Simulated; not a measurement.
# Monolayer ZnS (honeycomb type, a generated structure): relaxation and tunnelling images

Aim: relax monolayer ZnS (honeycomb type, a generated structure), then simulate its STM images at several biases.

Program: an electronic-structure code. Level of theory: DFT PBE+D3(BJ), scalar-relativistic, plane waves, PAW. These are calculated values, not measurements.

### 1 The structure to begin with

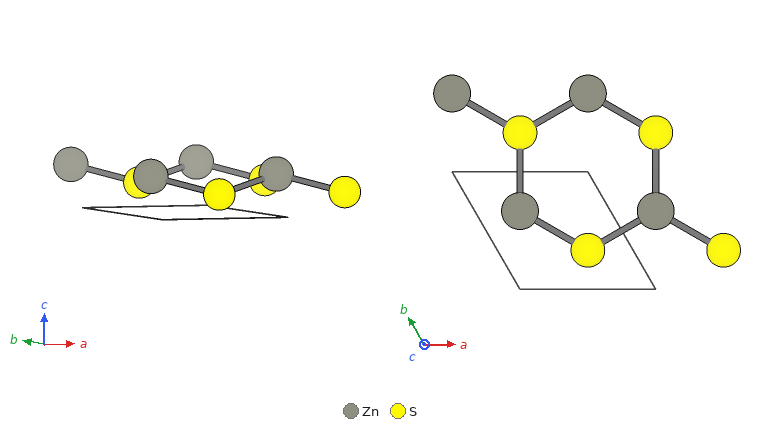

The starting structure, seen from the side (left, normal up) and from above (right) (zinc grey, sulfur yellow; 2×2 surface cells, with atoms on the cell's edges repeated; the outline under the slab is one cell, and the vacuum is left out).

Coordinates:

```cif
data_structure
_symmetry_space_group_name_H-M 'P 1'
_symmetry_Int_Tables_number 1
_cell_length_a 3.8523
_cell_length_b 3.8523
_cell_length_c 17.4540
_cell_angle_alpha 90.000
_cell_angle_beta 90.000
_cell_angle_gamma 120.000
_cell_volume 224.32
loop_
_atom_site_label
_atom_site_type_symbol
_atom_site_fract_x
_atom_site_fract_y
_atom_site_fract_z
_atom_site_occupancy
Zn1 Zn 0.33333 0.66667 0.51301 1
S1 S 0.66667 0.33333 0.48699 1
```

Free-standing sheet.

### 2 Relaxing the sheet and its cell in the plane

File input.yaml:

```yaml
crystal:
  lattice:
    - [3.85231774, 0.0, 0.0]
    - [-1.92615887, 3.33620503, 0.0]
    - [0.0, 0.0, 17.4540001409]
  atoms:
    - { symbol: Zn, position: [0.33333333, 0.66666667, 0.5130056187] }
    - { symbol: S, position: [0.66666667, 0.33333333, 0.4869943813] }
basis:
  ecutwfc: 420.0
  fft_grid_basis: typed
kpoints:
  mp_grid: { grid: [12, 12, 1] }
hamiltonian:
  xc: pbe
  dispersion: d3bj
  pseudopotentials: { kind: paw }
scf:
  occupations: { method: gaussian, width: 0.05 }
output:
  forces: true
  eigenvalues: true
  stress: true
efield:
  axis: 3
  dipole_correction: true
  ramp_width: 0.04
relax:
  adjacent_minimum: "off"
  f_tol: 0.02
  max_steps: 60
  cell: { fix: [c, alpha, beta], stress_tol: 0.05 }
```

On the command line:

```sh
$ dft run input.yaml --threads 1 --pin off --max-ram 2211MiB --backend cpu --events-out ev --progress --plain --runs-dir out
```

Output:

```text
Warning: RAYON_NUM_THREADS=1 ignored (pool sized by the plan → 1); use --threads N
Engine: dft, aarch64-unknown-linux-gnu
Pseudopotentials: kind: paw
Pseudopotential: Zn, paw, valence charge 12, recommended cutoff 420 eV (normal), Zn.paw
Pseudopotential: S, paw, valence charge 6, recommended cutoff 420 eV (normal), S.paw
Functional definition: PBE
  parameter kappa = 0.804
  parameter beta = 0.06672455060314922
  exchange = pbe_x(kappa = kappa, mu = beta*pi^2/3)
  correlation = pbe_c(beta = beta)
Crystal: 2 atoms, lattice volume = 224.321 Å³
Basis set: ecut = 420 eV, 4403 PW (Γ), exchange–correlation on 54×54×240 points (8 copies of the dense FFT grid, shifted against one another)
Bands: 13, of which v1, the nominal top of the filled ones, is band 9 counted from 1 (8 counted from 0)
Symmetry: 6 space group operations
Space group: P3m1 (ITA 156), of the structure as read, at distance tolerance 6.1e-5 Å
k-points: 19 of 144 (time reversal used)
Non-local potential: Zn, projectors of the file, l = 0: 2, l = 1: 2, l = 2: 3, l = 3: 1
Non-local potential: S, projectors of the file, l = 0: 2, l = 1: 2, l = 2: 2
PAW form: soft (Blöchl's): semilocal exchange-correlation on the pseudo side does not see the compensation charge
PAW one-centre angular grid: Zn, 590 points (default); XC on 64 Gauss nodes
PAW one-centre angular grid: S, 110 points (default); XC on 64 Gauss nodes
Initial density: superposition of atomic densities (neutral atoms: chi_scale 0, normalization atom), corrected by the library's trained network
Initial wavefunctions: pseudopotential atomic-orbital guess
Functional: x = pbe(κ = 0.804, μ = 0.2195149727645171), c = pbe(β = 0.06672455060314922)
SCF iter   1: F=—  HF=-4222.459254 eV  |F-HF|=—  |Δ(HF+E_count)|=         —  Δρ=1.05e-3  dr2=5.67e-3  ethr=1.77e-3  p=0.113 e·Å  D=9.12e-2 V/Å  ΔV_dip=-1.59 eV  dr2_dipole=8.94e-4  V_vac-E_F(+/−)=3.80/5.39 eV  ⟨swp⟩=6.7  Hψ=1766  notcnv=0
efield: sawtooth ramp at fractional position 0.9800 (placed from the atoms, in the widest stretch of the axis that holds none; the zero of the levels goes with the place), width 0.0400; the density the first Hamiltonian is built on has a dipole p = 0.113 e·Å; the dipole correction subtracts the counter field D = 9.12e-2 V/Å, which shifts the + side's vacuum level by -1.59 eV against the − side's; the planar-averaged density in the ramp window peaks in size at 5.1e-6 e/Å³
preconditioner: auto → none  [insulator: Δε(μ)=2.472 eV  Ē_g=10.852 eV  σ=0.050 eV  W_gap=1.00  n_scr=8 (ndim 8)  ℏωp=10.5 eV  f_vac=0.750  D(μ)=0.00/eV (n_scr^D=0)  ε∞_Penn≈1.9]
SCF iter   2: F=—  HF=-4222.460229 eV  |F-HF|=—  |Δ(HF+E_count)|=   9.75e-4  Δρ=6.72e-4  dr2=4.00e-3  ethr=3.15e-5  p=0.090 e·Å  D=7.22e-2 V/Å  ΔV_dip=-1.26 eV  dr2_dipole=5.20e-4  V_vac-E_F(+/−)=3.94/5.20 eV  ⟨swp⟩=2.9  Hψ=642  notcnv=0
SCF iter   3: F=—  HF=-4222.459461 eV  |F-HF|=—  |Δ(HF+E_count)|=   7.68e-4  Δρ=3.01e-4  dr2=2.79e-4  ethr=2.22e-5  p=0.100 e·Å  D=8.06e-2 V/Å  ΔV_dip=-1.41 eV  dr2_dipole=3.12e-5  V_vac-E_F(+/−)=3.85/5.26 eV  ⟨swp⟩=3.1  Hψ=466  notcnv=0
SCF iter   4: F=—  HF=-4222.459776 eV  |F-HF|=—  |Δ(HF+E_count)|=   3.15e-4  Δρ=9.77e-5  dr2=3.39e-5  ethr=1.55e-6  p=0.096 e·Å  D=7.74e-2 V/Å  ΔV_dip=-1.35 eV  dr2_dipole=1.37e-6  V_vac-E_F(+/−)=3.85/5.20 eV  ⟨swp⟩=2.1  Hψ=489  notcnv=0
SCF iter   5: F=—  HF=-4222.459727 eV  |F-HF|=—  |Δ(HF+E_count)|=   4.89e-5  Δρ=3.08e-5  dr2=3.49e-6  ethr=1.88e-7  p=0.096 e·Å  D=7.74e-2 V/Å  ΔV_dip=-1.35 eV  dr2_dipole=2.19e-7  V_vac-E_F(+/−)=3.85/5.20 eV  ⟨swp⟩=2.1  Hψ=309  notcnv=0
SCF iter   6: F=—  HF=-4222.459735 eV  |F-HF|=—  |Δ(HF+E_count)|=   7.94e-6  Δρ=8.78e-6  dr2=2.84e-7  ethr=1.94e-8  p=0.096 e·Å  D=7.74e-2 V/Å  ΔV_dip=-1.35 eV  dr2_dipole=1.35e-8  V_vac-E_F(+/−)=3.84/5.19 eV  ⟨swp⟩=2.0  Hψ=299  notcnv=0
iter 7 did not close the SCF: its close was put off until two iterations running show no level that it waits for move by more than its bar (scf_convergence_deferred on its scf_iter line)
SCF iter   7: F=-4222.459735 eV  HF=-4222.459735 eV  |F-HF|=8.02e-9  |Δ(HF+E_count)|=   1.77e-7  Δρ=3.27e-6  dr2=1.44e-8  ethr=5.56e-10  p=0.096 e·Å  D=7.74e-2 V/Å  ΔV_dip=-1.35 eV  dr2_dipole=5.35e-10  V_vac-E_F(+/−)=3.84/5.19 eV  ⟨swp⟩=9.5  Hψ=1470  notcnv=0
SCF iter   8: F=-4222.459735 eV  HF=-4222.459735 eV  |F-HF|=1.94e-10  |Δ(HF+E_count)|=  6.84e-10  Δρ=8.31e-7  dr2=1.43e-9  ethr=8.02e-11  p=0.096 e·Å  D=7.74e-2 V/Å  ΔV_dip=-1.35 eV  dr2_dipole=5.39e-11  V_vac-E_F(+/−)=3.84/5.19 eV  ⟨swp⟩=2.1  Hψ=886  notcnv=0
SCF 1 converged in 8 iterations: F = -4222.459735 eV  dr2 = 1.43e-9
relax step   1: F+E_penalty+E_count = -4222.45973550 eV  Δ(F+E_penalty+E_count) = +0.000e0 eV  max|allowed force component| = 4.835e-1 eV/Å  Δτ_max = 0.0000 Å  P = -0.288 GPa  Ω = 224.321 Å³  fix = [c, alpha, beta]  reactions: c -0.157 GPa  (8 SCF iters, dr2 threshold 1.00e-7 eV, accepted)
[... 15 lines left out ...]
relax step   2: F+E_penalty+E_count = -4222.49585588 eV  Δ(F+E_penalty+E_count) = -3.612e-2 eV  max|allowed force component| = 3.133e-1 eV/Å  Δτ_max = 0.0486 Å  P = -0.204 GPa  Ω = 225.437 Å³  energy of the carried Pulay correction = -7.420e-5 eV  fix = [c, alpha, beta]  reactions: c -0.080 GPa  (7 SCF iters, dr2 threshold 2.00e-7 eV, accepted)
[... 13 lines left out ...]
relax step   3: F+E_penalty+E_count = -4222.52934251 eV  Δ(F+E_penalty+E_count) = -3.349e-2 eV  max|allowed force component| = 1.153e-1 eV/Å  Δτ_max = 0.0860 Å  P = -0.098 GPa  Ω = 226.665 Å³  energy of the carried Pulay correction = -1.554e-4 eV  fix = [c, alpha, beta]  reactions: c -0.016 GPa  (7 SCF iters, dr2 threshold 2.00e-7 eV, accepted)
[... 11 lines left out ...]
relax step   4: F+E_penalty+E_count = -4222.53894960 eV  Δ(F+E_penalty+E_count) = -9.607e-3 eV  max|allowed force component| = 9.297e-3 eV/Å  Δτ_max = 0.0829 Å  P = -0.007 GPa  Ω = 226.438 Å³  energy of the carried Pulay correction = -1.404e-4 eV  fix = [c, alpha, beta]  reactions: c -0.001 GPa  (6 SCF iters, dr2 threshold 2.00e-7 eV, accepted)
[... 18 lines left out ...]
relax step   5: F+E_penalty+E_count = -4222.53910447 eV  Δ(F+E_penalty+E_count) = -1.549e-4 eV  max|allowed force component| = 9.446e-3 eV/Å  Δτ_max = 0.0000 Å  P = -0.007 GPa  Ω = 226.438 Å³  fix = [c, alpha, beta]  reactions: c -0.002 GPa  stress off target by 9.05e-3 GPa on what of the cell is left free  SCF on the basis re-selected at this cell (its energy is not comparable with the rows above)  (9 SCF iters)
basis re-selected at this cell: Δ(F+E_penalty+E_count) = -1.549e-4 eV, ΔP = +0.001 GPa vs the last step (what re-selecting the basis moved, of the pressure what is left beyond the Pulay correction that the steps carried, after the strain that the cell walked since its last selection, with what the two solves' SCF thresholds leave and, on support functions, any second-order correction that the steps lacked; it is no measure of the basis error at this ecutwfc). This SCF's stress stands 9.05e-3 GPa from its target on what of the cell is left free (relax.cell.stress_tol is 5.00e-2 GPa) and its largest allowed force component is 9.45e-3 eV/Å (relax.f_tol is 2.00e-2 eV/Å): within both
SCF converged after 9 iterations
an eigenvalue changed by more than its tolerance at an iteration that met the thresholds in force, so the SCF went on 2 times, its first undamped step at iteration 8: the last check found none over its tolerance
Free energy (F): -4222.539104 eV
Harris-Foulkes:  -4222.539104 eV  (|F-HF|=1.82e-12)
Internal energy: -4222.539104 eV  (E = F + TS)
E sigma→0 (E₀):  -4222.539104 eV
Fermi energy:    -2.749871 eV
Dipole field:    D = 0.003346 V/Å  (p = 0.004187 e·Å, saw-weighted, corrected)
Work function:   Φ+ = 4.6974 eV   Φ− = 4.7558 eV
Levels:          The Fermi level and band energies are counted from a zero that moves with the ramp; work functions are not
--- Per-component energies (eV) ---
  E_band       = -164.839279
  E_kinetic    = 237.519636
  E_local      = -7300.743541  (includes V_loc(G=0)·N_el)
  E_nonlocal   = 641.917286
  E_hartree    = 3398.063933
  E_xc         = -233.816043
  E_vxc        = -138.634149  (∫ρ·V_xc dr)
  E_paw        = -2427.760249  (= ΣΔE_a)
  E_vpaw       = -401.025824  (= ΣTr[D̂ρ^β])
  E_aug_tail   = -0.000366  (compensation charges beyond the density's cutoff)
  E_efield     = 0.000007  (sawtooth field / dipole correction)
  E_vefield    = -0.000177  (∫n·V_field dr)
  E_ewald      = 1462.539099
  E_disp       = -0.258866  (pairwise vdW)
  E_smearing   = -0.000000  (= −TS)
  E_closure    = -0.000000  (closes the sum)
  Σ components = -4222.539104   (vs F -4222.539104, Δ=0.00e0)
--- Forces (eV/Å), atoms counted from 1 ---
  atom   1  Zn    -0.00000000    -0.00000000    -0.00944673
  atom   2  S      0.00000000     0.00000000     0.00944614
  max |Σ_I F_I| component: 5.89e-7 eV/Å
--- Stress (GPa, compression-positive) ---
       -0.009046       0.000000      -0.000000
        0.000000      -0.009046      -0.000000
        0.000000      -0.000000      -0.001519
  P = ⅓ Tr σ = -0.0065 GPa (-0.065 kbar)
--- Band table (eV; the first three rows and the last of 19) ---
  k-point 0: bands = ["-16.2120", "-10.3162", "-10.3162", "-9.6877", "-9.6877", "-9.5857", "-5.6715", "-4.0479", "-4.0479", "-1.4525", "1.4284", "1.5887", "2.3758"]
  k-point 1: bands = ["-16.1703", "-10.3173", "-10.2952", "-9.6994", "-9.6890", "-9.5823", "-5.5997", "-4.5367", "-4.1722", "-1.0197", "1.5304", "1.6379", "2.4664"]
  k-point 2: bands = ["-16.0528", "-10.3144", "-10.2362", "-9.7301", "-9.6923", "-9.5732", "-5.4943", "-5.3943", "-4.4884", "-0.3002", "1.6959", "1.8035", "2.6516"]
  k-point 18: bands = ["-15.4065", "-10.1005", "-9.8914", "-9.8321", "-9.7344", "-9.3045", "-8.0447", "-7.0960", "-4.1586", "0.8262", "2.5056", "3.5932", "4.6467"]
--- Relaxed structure (4 steps of the walk, 4 accepted, 1 SCFs on fresh bases) ---
  F+E_penalty+E_count = -4222.53910447 eV   max|allowed force component| = 9.446e-3 eV/Å   (the final SCF, on the basis selected at the relaxed cell)
  cell:  # Å, volume = 226.4376 Å³
    - [3.8704498793483104, 6.710238737264562e-19, 7.431819291997103e-81]
    - [-1.9352249396741552, 3.3519079195900523, 6.543640178754757e-81]
    - [3.3671930420133504e-80, 5.3674813920652886e-80, 17.4540001409]
  atoms:
    - { symbol: Zn, position: [0.3333333333333333, 0.6666666666666666, 0.500544190450047] }
    - { symbol: S, position: [0.6666666666666667, 0.33333333333333337, 0.49945580954995294] }
```

Run time: 34 s. Hardware: 1 thread of Arm Neoverse V2, shared host; peak memory 0.4 GiB.

Relaxation path:

| step | energy from step 1 (eV/cell) | largest force component (eV/Å) |
| --- | --- | --- |
| 1 | 0.0000 | 0.4835 |
| 2 | -0.0361 | 0.3133 |
| 3 | -0.0696 | 0.1153 |
| 4 | -0.0792 | 0.0093 |
| 5 | -0.0794 | 0.0094 |

Step 1 is the start. Step 5 repeats the geometry before it on a plane-wave basis chosen anew for that cell, so its energy need not be comparable with the rows above.

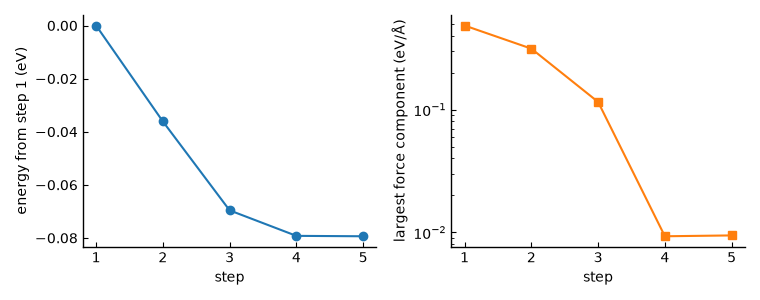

Energy and largest force along the relaxation.

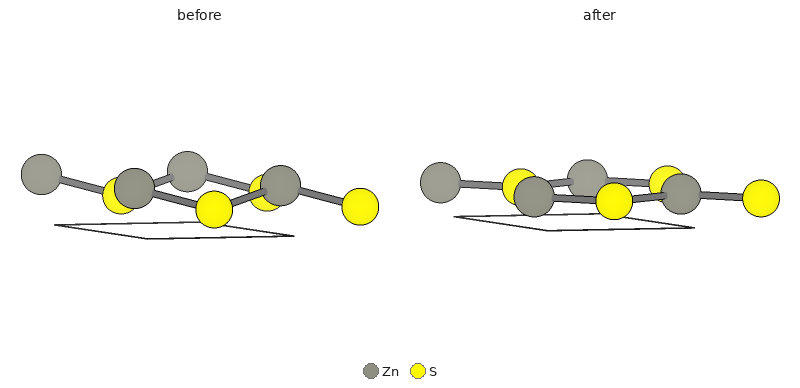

The structure before (left) and after (right) the relaxation, drawn at the same scale.

|  | before | after | change |
| --- | --- | --- | --- |
| a (Å) | 3.852 | 3.870 | +0.5 % |
| b (Å) | 3.852 | 3.870 | +0.5 % |
| γ (°) | 120.00 | 120.00 | +0.0 % |
| thickness between outer atoms (Å) | 0.454 | 0.019 | -95.8 % |

The cell repeats along c, and a dipole correction in the vacuum removes the field between the copies.

Read from this run: gap on the mesh 2.60 eV.

### 3 The cell for the images

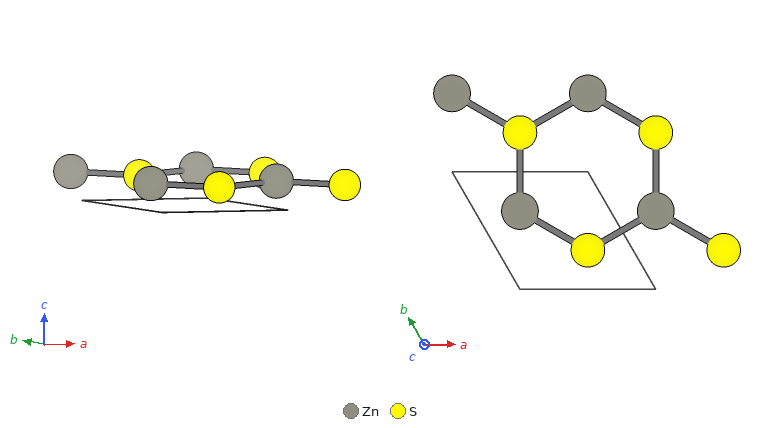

Clean surface before relaxation, seen from the side (left, normal up) and from above (right); zinc grey, sulfur yellow. 2×2 surface cells are drawn, with atoms on the cell's edges repeated; the outline under the slab is one cell, and the vacuum is left out.

[end of part 1 of 3]
